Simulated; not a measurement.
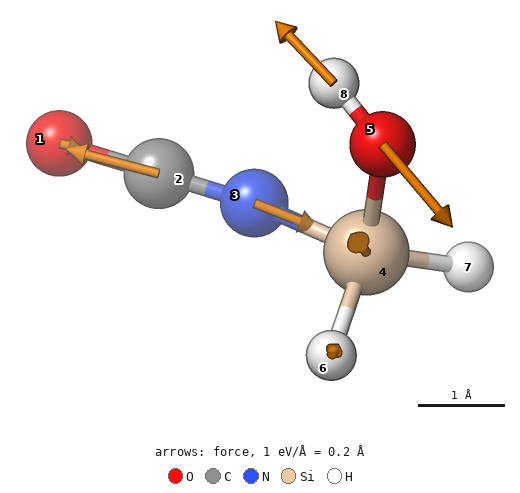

Starting geometry of CH3NO2Si with the computed forces as orange arrows. Style: ball-and-stick. Shown at a tilt.

The run was meant to prepare an end point of a later path (torsion) calculation, from a guessed geometry; whether the relaxed structure still is that end point isn't judged here.

The calculation used an electronic-structure code, RKS CAM-B3LYP-D4/STO-3G.

Input file:
```yaml
crystal:
  periodic: [false, false, false]
  atoms:
    - { symbol: O, position_ang: [1.3563, -2.8963, 0.3583] }
    - { symbol: C, position_ang: [0.776, -1.8173, 0.1867] }
    - { symbol: "N", position_ang: [0.2212, -0.7816, 0.0153] }
    - { symbol: Si, position_ang: [0.0409, 0.9212, 0.137] }
    - { symbol: O, position_ang: [-0.03862, 1.13266, 1.83909] }
    - { symbol: H, position_ang: [1.28716, 1.59851, -0.32573] }
    - { symbol: H, position_ang: [-1.15543, 1.40736, -0.48648] }
    - { symbol: H, position_ang: [-0.02174, 0.33668, 2.31985] }
basis:
  gaussian: { orbitals: STO-3G }
hamiltonian:
  xc: cam_b3lyp
  dispersion: d4
relax:
  f_tol: 0.015
  max_steps: 40
```

Run as
```bash
dft run input.yaml --threads 1 --pin off --max-ram 2048MiB --backend cpu --events-out ev --progress --plain --runs-dir out
```

**What follows when this structure is relaxed?**

It isn't relaxed: the largest force vector, on O5, is 6.50 eV/Å. The final displacements have little in common with the starting forces (cosine between the two patterns −0.17). H8 moves most after the best rigid fit: 0.71 Å. By element the largest moves are H 0.71 Å, O 0.33 Å, Si 0.17 Å, C 0.14 Å, N 0.13 Å. Among the contacts that change: O5–H8 0.930 → 1.016 Å, Si4–H6 1.492 → 1.440 Å, C2–N3 1.187 → 1.233 Å, N3–Si4 1.717 → 1.742 Å. Bond angles that change, for instance: C2–N3–Si4 154.7° → 142.2°, N3–Si4–O5 101.4° → 110.9°, Si4–O5–H8 114.0° → 105.6°. Among other motions, groups turn about Si4–O5 by about 65°. Over 12 accepted moves (13 points after the start) the energy falls by 0.628 eV. The largest force component goes from 5.6 to 0.011 eV/Å. The line search rejected the trial step at point 7 of the run, counted from 0. Cost: 30 s on 1 thread of Arm Neoverse V2, on a shared host, peak memory 0.16 GiB.

Limits of the set-up: STO-3G is a minimal basis, so the numbers are rough.
